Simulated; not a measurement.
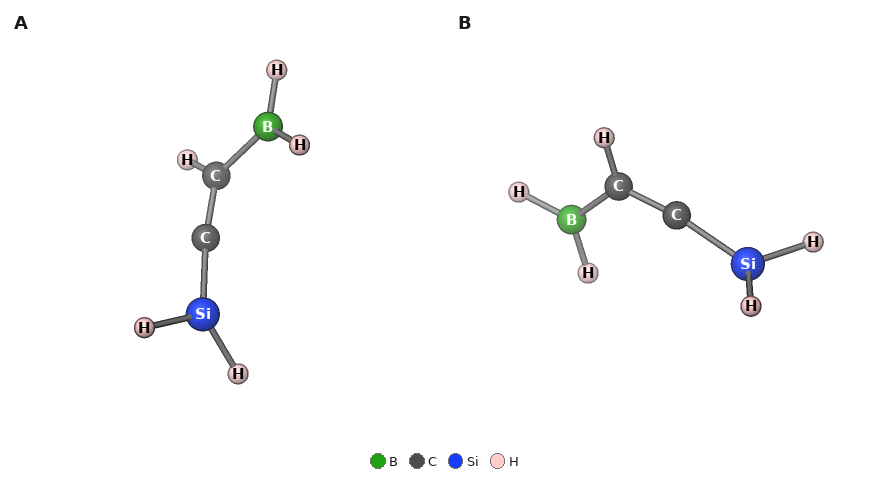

Depth is shown by fading: the farther an atom, the more it takes the colour of the background. The computed structure is the end point of a PBE-D4/def2-SVP optimisation. No frequency run is at hand to confirm it as a minimum.

> Can A be turned into B by a rotation alone?

Yes. They are the same structure, C2H5BSi, seen from two directions. With point group Cs it is achiral, so its mirror image would be the same too.

The run behind this (9 atoms in its input) needed 50 s of wall time on 2 threads of Intel Xeon at 2.5 GHz. The host was shared, and the program was a development build.
